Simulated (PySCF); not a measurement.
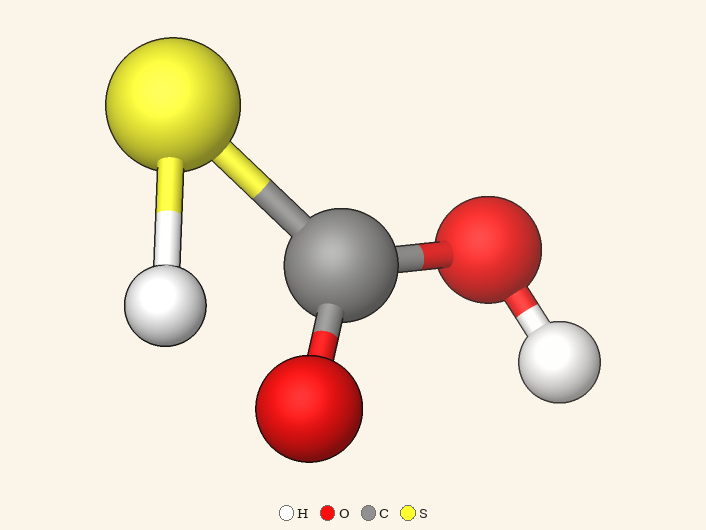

The geometry was computed by a saddle-point search with PBE0-D4/def2-TZVP. Level of theory: RHF-CCSD(T), frozen core/def2-SVP, density fitting (PySCF 2.14.0).

Computed properties:

The species is CH2O2S.
- T1 diagnostic: 0.018

The CCSD(T)/def2-SVP run behind this (6 atoms in its input) needed 5 s of wall time on 4 threads of Intel Xeon at 2.6 GHz. The host was shared with other jobs, which can slow a run.
